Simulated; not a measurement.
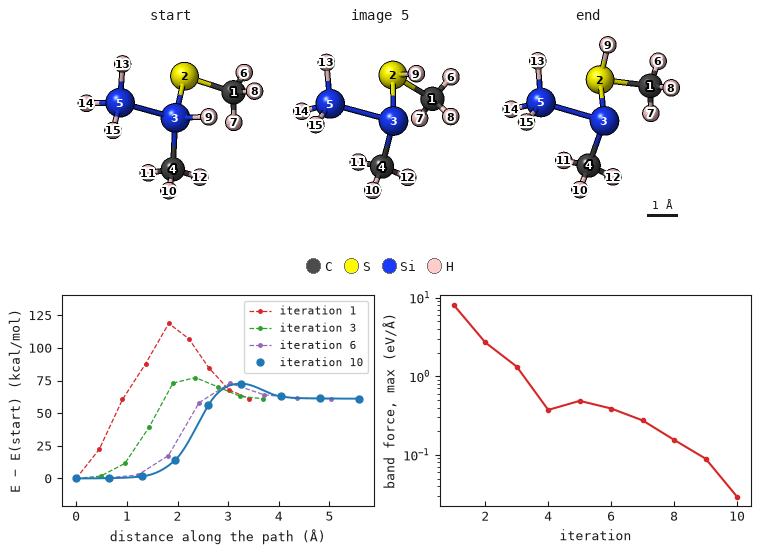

NEB run on C2H10SSi2. Images are numbered from 0 (start) to 8 (end). The plot follows the band through its iterations. Style: ball-and-stick. Shown from a free direction.

Computed with RKS revPBE-D4/STO-3G. Settings: 7 movable images; climbing image; force threshold 0.05 eV/Å; iteration limit 60; starting path through a guess of the saddle point.

### Judge this run.

The result is final at these settings. The band converged in 10 iterations. The largest component of the band force went from 8.1 to 0.029 eV/Å. The climbing image converged on the top of the path. Its vibrational analysis gives one imaginary mode (625i cm⁻¹), as a transition state must have. The first iteration put the highest image at 118.8 kcal/mol. The highest point, image 5, lies 72.6 kcal/mol above the start and 11.5 kcal/mol above the end; the end is at +61.1 kcal/mol relative to the start.

Limits of the set-up: STO-3G is a minimal basis, so the numbers are rough.

The run took 2.6 min on 1 thread of Intel(R) Xeon(R) 6975P-C (Granite Rapids), on a shared host, peak memory 0.12 GiB.
